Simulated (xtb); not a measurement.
# Run report: C2H4GaN (charge −1), md calculation (part 1 of 2)

- system: C2H4GaN, charge −1, multiplicity 2
- method: GFN2-xTB (xtb 6.7.1)

The run did not end well.

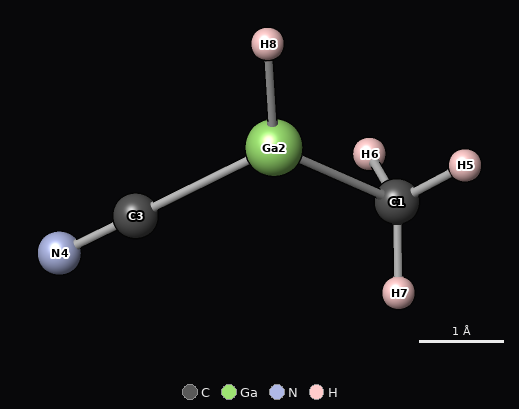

*The input geometry (ball-and-stick view, seen at an oblique angle; atoms are numbered from 1 in the order of the input). Sticks mark near contacts.*

Bond lengths as drawn: C–Ga 2.07 to 2.09 Å, C–H 1.08 to 1.10 Å, C–N 1.15 Å and Ga–H 1.53 Å.

**Input**
```python
import subprocess
from rdkit import Chem
from rdkit.Chem import AllChem

m = Chem.AddHs(Chem.MolFromSmiles("[CH3][GaH][C]#N"))
AllChem.EmbedMolecule(m, randomSeed=346)
Chem.MolToXYZFile(m, "mol.xyz")
run = subprocess.run(["xtb", "-c", "-1", "-u", "1", "--md", "--acc", "30", "--input", "xtb.inp", "--parallel", "1", "--", "mol.xyz"], capture_output=True, text=True)
print(run.stdout)
```

**File xtb.inp**
```
$md
   temp=500
   time=0.1
   step=4
   dump=8
   hmass=4
   shake=2
$end
```

**File mol.xyz**
```
8

C     -1.267040   -0.154260   -0.201665
Ga     0.513372    0.922217   -0.006976
C      1.818464   -0.689946    0.041975
N      2.532820   -1.590690    0.080257
H     -1.880162    0.739496   -0.248299
H     -1.241496   -0.676517    0.757624
H     -1.289770   -0.815378   -1.078892
H      0.813811    2.265079    0.655977
```

Command:
```bash
python job.py
```

**Output**
```
* xtb version 6.7.1
   ID    Z sym.   atoms
    1    6 C      1, 3
    2   31 Ga     2
    3    7 N      4
    4    1 H      5-8

           -------------------------------------------------
          |                Calculation Setup                |
           -------------------------------------------------

          program call               : xtb -c -1 -u 1 --md --acc 30 --input xtb.inp --parallel 1 -- mol.xyz
          coordinate file            : mol.xyz
          omp threads                :                     1

           -------------------------------------------------
          |                 G F N 2 - x T B                 |
           -------------------------------------------------

      * Hamiltonian:
        H0-scaling (s, p, d)           1.850000    2.230000    2.230000
        zeta-weighting                 0.500000
      * Dispersion:
        s8                             2.700000
        a1                             0.520000
        a2                             5.000000
        s9                             5.000000
      * Repulsion:
        kExp                           1.500000    1.000000
        rExp                           1.000000
      * Coulomb:
        alpha                          2.000000
        third order                    shell-resolved
        anisotropic                    true
        a3                             3.000000
        a5                             4.000000
        cn-shift                       1.200000
        cn-exp                         4.000000
        max-rad                        5.000000

          ...................................................
          :                      SETUP                      :
          :.................................................:
          :  # basis functions                  26          :
          :  # atomic orbitals                  25          :
          :  # shells                           13          :
          :  # electrons                        21          :
          :  max. iterations                   250          :
          :  Hamiltonian                  GFN2-xTB          :
          :  restarted?                      false          :
          :  GBSA solvation                  false          :
          :  PC potential                    false          :
          :  electronic temp.          300.0000000     K    :
          :  accuracy                   30.0000000          :
          :  -> integral cutoff          0.2000000E+02      :
          :  -> integral neglect         0.3000000E-06      :
          :  -> SCF convergence          0.3000000E-04 Eh   :
          :  -> wf. convergence          0.3000000E-02 e    :
          :  Broyden damping             0.4000000          :
          :  net charge                         -1          :
          :  unpaired electrons                  1          :
          ...................................................

 iter      E             dE          RMSdq      gap      omega  full diag
   1    -10.5726092 -0.105726E+02  0.110E+01    1.86       0.0  T
   2    -10.6120101 -0.394009E-01  0.736E+00    1.24       1.0  T
   3    -10.6142650 -0.225496E-02  0.454E+00    1.14       1.0  T
   4    -10.6468871 -0.326220E-01  0.257E+00    1.16       1.0  T
   5    -10.6580954 -0.112084E-01  0.159E+00    1.22       1.0  T
   6    -10.6670201 -0.892465E-02  0.125E+00    1.46       1.0  T
   7    -10.6724933 -0.547323E-02  0.130E+00    1.68       1.0  T
   8    -10.6591365  0.133567E-01  0.945E-01    1.18       1.0  T
   9    -10.6540904  0.504616E-02  0.197E+00    0.96       1.0  T
  10    -10.6586754 -0.458497E-02  0.106E+00    1.07       1.0  T
  11    -10.6635209 -0.484550E-02  0.106E+00    1.32       1.0  T
  12    -10.6682332 -0.471238E-02  0.138E+00    1.53       1.0  T
  13    -10.6854815 -0.172483E-01  0.203E+00    2.13       1.0  T
  14    -10.6836613  0.182022E-02  0.197E+00    2.07       1.0  T
  15    -10.6835678  0.934874E-04  0.196E+00    2.07       1.0  T
  16    -10.6849115 -0.134366E-02  0.201E+00    2.11       1.0  T
  17    -10.6814020  0.350952E-02  0.189E+00    2.01       1.0  T
  18    -10.6591733  0.222287E-01  0.106E+00    1.21       1.0  T
  19    -10.6583398  0.833468E-03  0.103E+00    1.16       1.0  T
  20    -10.6551569  0.318289E-02  0.133E+00    1.03       1.0  T
  21    -10.6561332 -0.976264E-03  0.118E+00    1.05       1.0  T
  22    -10.6587556 -0.262247E-02  0.103E+00    1.14       1.0  T
  23    -10.6580959  0.659730E-03  0.108E+00    1.11       1.0  T
  24    -10.6593362 -0.124032E-02  0.108E+00    1.16       1.0  T
  25    -10.6602196 -0.883377E-03  0.112E+00    1.20       1.0  T
  26    -10.6598060  0.413628E-03  0.110E+00    1.18       1.0  T
  27    -10.6581511  0.165491E-02  0.105E+00    1.10       1.0  T
  28    -10.6551304  0.302065E-02  0.138E+00    0.99       1.0  T
  29    -10.6536384  0.149201E-02  0.201E+00    0.99       1.0  T
  30    -10.6500021  0.363633E-02  0.478E+00    1.10       1.0  T
  31    -10.6464718  0.353024E-02  0.640E+00    1.22       1.0  T
  32    -10.6457852  0.686668E-03  0.854E+00    1.46       1.0  T
  33    -10.6457846  0.626437E-06  0.841E+00    1.45       1.0  T
  34    -10.6484573 -0.267273E-02  0.108E+01    1.87       1.0  T
  35    -10.6462610  0.219627E-02  0.750E+00    1.32       1.0  T
  36    -10.6521424 -0.588143E-02  0.120E+01    2.16       1.0  T
  37    -10.6488764  0.326608E-02  0.493E+00    1.10       1.0  T
  38    -10.7128096 -0.639333E-01  0.168E+01    3.56       1.0  T
  39    -10.7074053  0.540431E-02  0.394E+00    2.71       1.0  T
  40    -10.6731356  0.342698E-01  0.196E+00    1.70       1.0  T
  41    -10.6532428  0.198928E-01  0.263E+00    0.98       1.0  T
  42    -10.6476099  0.563289E-02  0.683E+00    1.24       1.0  T
  43    -10.6487638 -0.115389E-02  0.634E+00    1.19       1.0  T
  44    -10.6490889 -0.325120E-03  0.610E+00    1.16       1.0  T
  45    -10.8044153 -0.155326E+00  0.176E+01    3.99       1.0  T
  46    -10.9599829 -0.155568E+00  0.185E+01    4.11       1.0  T
  47    -11.4718149 -0.511832E+00  0.228E+01    4.04       1.0  T
  48    -10.7511464  0.720669E+00  0.177E+01    3.84       1.0  T
  49    -10.6687827  0.823638E-01  0.280E+00    1.55       1.0  T
  50    -10.6654138  0.336884E-02  0.214E+00    1.45       1.0  T
  51    -10.6545890  0.108248E-01  0.176E+00    0.98       1.0  T
  52    -10.6497636  0.482537E-02  0.585E+00    1.14       1.0  T
  53    -10.6522744 -0.251082E-02  0.118E+01    2.08       1.0  T
  54    -11.8230360 -0.117076E+01  0.252E+01    3.93       1.0  T
  55    -10.6551295  0.116791E+01  0.250E+00    0.94       1.0  T
  56    -10.6492127  0.591679E-02  0.527E+00    1.10       1.0  T
  57    -10.6515683 -0.235564E-02  0.121E+01    2.15       1.0  T
  58    -11.0750538 -0.423485E+00  0.197E+01    4.11       1.0  T
  59    -10.6490717  0.425982E+00  0.382E+00    1.05       1.0  T
  60    -11.1595890 -0.510517E+00  0.205E+01    4.09       1.0  T
  61    -10.6473538  0.512235E+00  0.115E+01    1.98       1.0  T
  62    -11.2025488 -0.555195E+00  0.208E+01    4.11       1.0  T
  63    -10.6518700  0.550679E+00  0.121E+01    2.13       1.0  T
  64    -11.2719011 -0.620031E+00  0.213E+01    4.10       1.0  T
  65    -10.7545252  0.517376E+00  0.178E+01    3.86       1.0  T
  66    -10.6601335  0.943917E-01  0.232E+00    1.17       1.0  T
  67    -10.6524210  0.771253E-02  0.354E+00    0.98       1.0  T
  68    -10.6495796  0.284140E-02  0.105E+01    1.77       1.0  T
  69    -10.7109209 -0.613413E-01  0.168E+01    3.50       1.0  T
  70    -10.6537116  0.572093E-01  0.264E+00    0.94       1.0  T
  71    -10.6591161 -0.540453E-02  0.132E+01    2.43       1.0  T
  72    -10.6867448 -0.276287E-01  0.157E+01    3.15       1.0  T
  73    -10.6489404  0.378044E-01  0.897E+00    1.47       1.0  T
  74    -10.6571358 -0.819537E-02  0.127E+01    2.27       1.0  T
  75    -11.0278358 -0.370700E+00  0.192E+01    4.14       1.0  T
  76    -10.6486582  0.379178E+00  0.946E+00    1.56       1.0  T
  77    -10.6552983 -0.664007E-02  0.123E+01    2.18       1.0  T
  78    -10.7223703 -0.670720E-01  0.171E+01    3.62       1.0  T
  79    -10.6511256  0.712447E-01  0.438E+00    1.02       1.0  T
  80    -10.6486454  0.248016E-02  0.102E+01    1.70       1.0  T
  81    -10.6506375 -0.199209E-02  0.109E+01    1.84       1.0  T
  82    -10.6540397 -0.340220E-02  0.120E+01    2.12       1.0  T
  83    -10.6595711 -0.553142E-02  0.131E+01    2.41       1.0  T
  84    -10.6536296  0.594156E-02  0.118E+01    2.07       1.0  T
  85    -10.6600323 -0.640273E-02  0.132E+01    2.42       1.0  T
  86    -10.6563463  0.368597E-02  0.125E+01    2.23       1.0  T
  87    -10.6613576 -0.501129E-02  0.134E+01    2.47       1.0  T
  88    -10.6554969  0.586067E-02  0.123E+01    2.18       1.0  T
  89    -10.6607633 -0.526635E-02  0.133E+01    2.44       1.0  T
  90    -10.6564114  0.435193E-02  0.125E+01    2.23       1.0  T
  91    -10.6593019 -0.289052E-02  0.130E+01    2.37       1.0  T
  92    -10.6570364  0.226547E-02  0.126E+01    2.26       1.0  T
  93    -10.6578550 -0.818595E-03  0.128E+01    2.30       1.0  T
  94    -10.6572932  0.561779E-03  0.126E+01    2.27       1.0  T
  95    -10.6571783  0.114950E-03  0.126E+01    2.26       1.0  T
  96    -10.6576603 -0.482013E-03  0.127E+01    2.29       1.0  T
  97    -10.6579411 -0.280818E-03  0.128E+01    2.31       1.0  T
  98    -10.6583159 -0.374752E-03  0.128E+01    2.32       1.0  T
  99    -10.6586215 -0.305602E-03  0.129E+01    2.34       1.0  T
 100    -10.6590636 -0.442174E-03  0.130E+01    2.36       1.0  T
 101    -10.6594385 -0.374870E-03  0.130E+01    2.38       1.0  T
 102    -10.6604445 -0.100602E-02  0.132E+01    2.42       1.0  T
 103    -10.6609085 -0.463949E-03  0.133E+01    2.44       1.0  T
 104    -10.6675693 -0.666079E-02  0.141E+01    2.69       1.0  T
 105    -10.6588408  0.872851E-02  0.128E+01    2.35       1.0  T
 106    -10.6789692 -0.201285E-01  0.151E+01    2.99       1.0  T
 107    -10.6502084  0.287608E-01  0.103E+01    1.75       1.0  T
 108    -10.6595417 -0.933329E-02  0.130E+01    2.40       1.0  T
 109    -10.6901671 -0.306254E-01  0.158E+01    3.21       1.0  T
 110    -10.6483290  0.418381E-01  0.880E+00    1.46       1.0  T
 111    -10.6493936 -0.106463E-02  0.103E+01    1.72       1.0  T
 112    -10.6628514 -0.134578E-01  0.136E+01    2.56       1.0  T
 113    -10.6682198 -0.536837E-02  0.142E+01    2.73       1.0  T
 114    -10.6533283  0.148915E-01  0.117E+01    2.05       1.0  T
 115    -10.6604212 -0.709299E-02  0.132E+01    2.44       1.0  T
 116    -10.6593500  0.107125E-02  0.130E+01    2.39       1.0  T
 117    -10.6593817 -0.316941E-04  0.130E+01    2.39       1.0  T
 118    -10.6721696 -0.127880E-01  0.146E+01    2.85       1.0  T
 119    -10.6517870  0.203826E-01  0.114E+01    1.99       1.0  T
 120    -10.6663696 -0.145825E-01  0.141E+01    2.70       1.0  T
 121    -10.6543030  0.120666E-01  0.122E+01    2.18       1.0  T
 122    -10.6661621 -0.118592E-01  0.141E+01    2.69       1.0  T
 123    -10.6534695  0.126926E-01  0.120E+01    2.12       1.0  T
 124    -10.6628884 -0.941891E-02  0.137E+01    2.58       1.0  T
 125    -10.6548314  0.805703E-02  0.123E+01    2.21       1.0  T
 126    -10.6600826 -0.525124E-02  0.133E+01    2.47       1.0  T
 127    -10.6554341  0.464855E-02  0.125E+01    2.24       1.0  T
 128    -10.6575330 -0.209896E-02  0.129E+01    2.35       1.0  T
 129    -10.6554608  0.207228E-02  0.125E+01    2.25       1.0  T
```

The xtb run behind this (8 atoms in its input) lasted 0.38 s of wall time on one thread of Intel Xeon 6975P-C (Granite Rapids). The host was shared with other jobs, which can slow a run.
